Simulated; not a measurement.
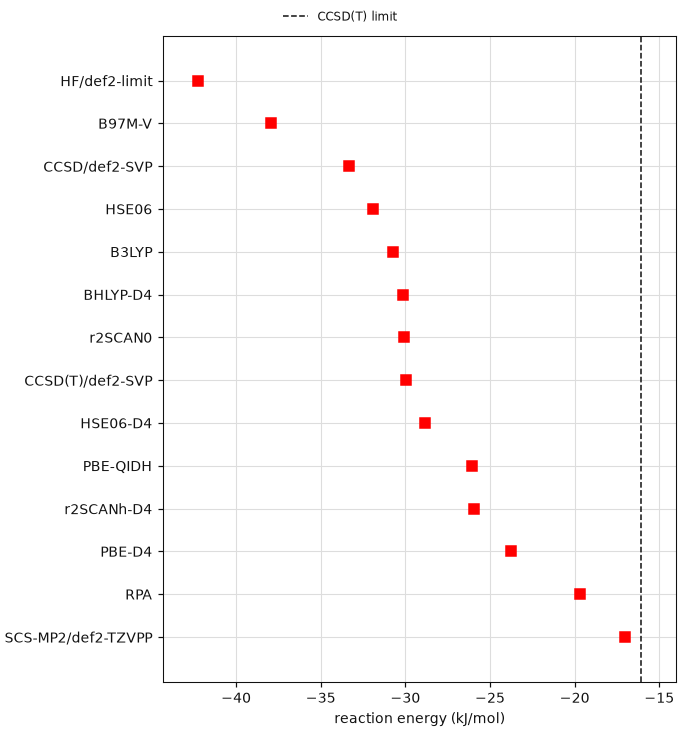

Electronic reaction energy of InN₃H₆ ([NH2][In]([NH2])[NH2]) + H₂ ([H][H]) → InN₂H₅ ([NH2][InH][NH2]) + NH₃ (N) (SMILES in brackets) at several levels (functionals in def2-TZVPP unless a basis is named), isolated molecules at PBE0-D4 triple-zeta geometries, minima by their frequencies, no zero-point or thermal terms. The line is frozen-core CCSD(T) at the basis limit (MP2 extrapolated from triple and quadruple zeta, plus CCSD(T) less MP2 in a smaller set). PBE-QIDH and RPA hold a correlation term that converges slowly with the basis, so part of the distance to the limit is basis error. No dispersion term is added to HSE06, B3LYP, r2SCAN0 and PBE-QIDH. The distance of CCSD/def2-SVP, CCSD(T)/def2-SVP and SCS-MP2/def2-TZVPP to the limit includes basis error. Core potentials past Kr. The limit lies 4.8 kJ/mol from CCSD(T)/def2-TZVPP, so the line itself is uncertain by a part of that.

What do zero-point energy and temperature add?

Answer. Zero-point change 14.0 kJ/mol; at 298.15 K and 1 bar the CCSD(T) limit plus thermal terms gives an enthalpy of reaction of −5.5 and a free energy of −10.5 kJ/mol (harmonic PBE0-D4 modes, ideal gas).

Give the values.

Answer.
```csv
level,kJ/mol,less CCSD(T) limit
HF/def2-limit,−42.2,−26.1
B97M-V,−37.9,−21.8
CCSD/def2-SVP,−33.3,−17.2
HSE06,−31.9,−15.8
B3LYP,−30.7,−14.6
BHLYP-D4,−30.1,−14.0
r2SCAN0,−30.1,−14.0
CCSD(T)/def2-SVP,−30.0,−13.9
HSE06-D4,−28.9,−12.8
PBE-QIDH,−26.0,−10.0
r2SCANh-D4,−26.0,−9.9
PBE-D4,−23.7,−7.6
RPA,−19.7,−3.6
SCS-MP2/def2-TZVPP,−17.0,−0.9
CCSD(T) limit,−16.1,0.0
```

Caveats: outer-core shells are correlated without core-valence functions, which makes the correlated values less sure; spin-orbit coupling is left out, and with In it can shift these values.
